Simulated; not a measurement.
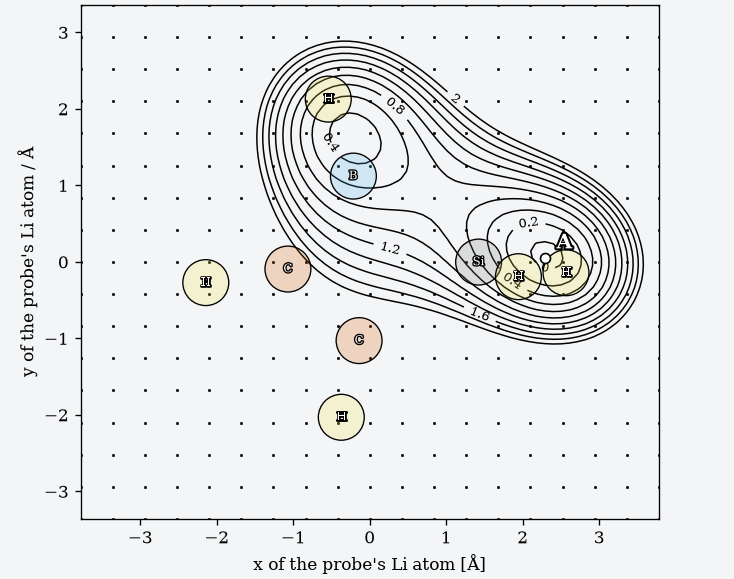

C₂H₅BSi (SMILES B1C=C[SiH2]1) with the probe Li+. The probe is moved over a plane parallel to the molecule's main plane, 3.35 Å above it. Coordinates scanned: (1) x of the probe's Li atom; (2) y of the probe's Li atom. Nothing is relaxed (molecule and probe rigid). The grid has 19 × 17 points. Points are written as (first, second). Energies are in kcal/mol, from the lowest grid point. Method: RKS PBE0-D4/def2-SVP.

The picture shows contour lines labelled in kcal/mol (none above 2), dots at the grid points, labelled circles for the molecule's atoms, projected on the plane, the point A. Between grid points the surface is interpolated.

### What is the easiest way out of the well at A, and how high is the barrier?

The easiest path leads from the well at about (2.29 Å, 0.05 Å) to the well at about (−0.27 Å, 1.66 Å), about 0.35 kcal/mol higher. Its highest point lies about 0.77 kcal/mol above the bottom of the first well on the interpolated surface, at (0.84 Å, 0.84 Å) [nearest 2 H at 3.22 Å]. Seen from the upper well the barrier is about 0.42 kcal/mol. This is the barrier on the constrained surface; relaxing the other coordinates would change it.

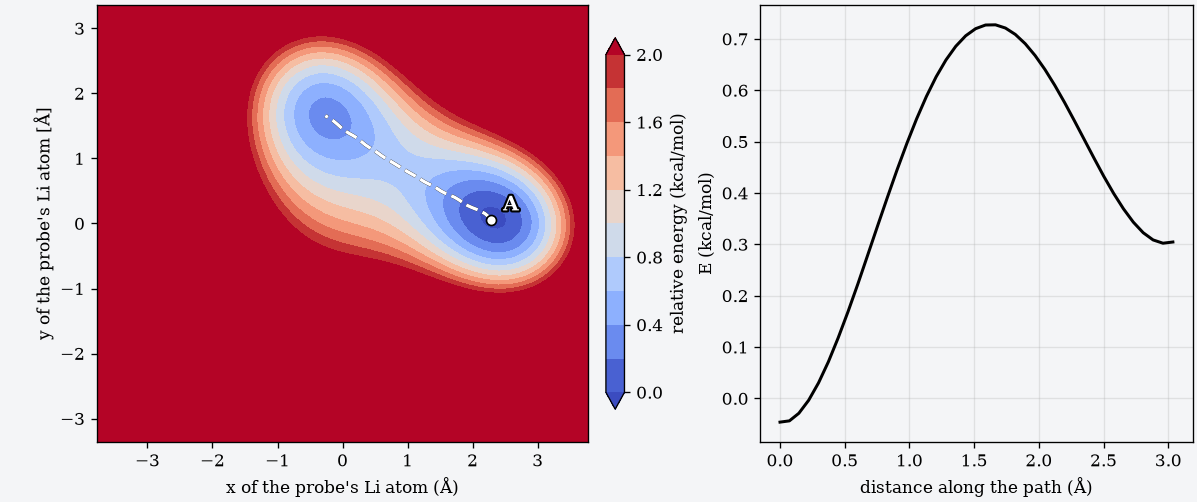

Drawn: filled contours, a line along the lowest path, one colour for all values above the top of the scale, the energy along the path at the right. Between grid points the surface is interpolated.

The run behind this (10 atoms in its input) took 41 min of wall time on one thread of Arm Neoverse N1. Command: `dft run input.yaml --threads 1 --pin off --max-ram 2560MiB --backend cpu --events-out ev --progress --plain --runs-dir out`. The host was shared, and the program was a development build.
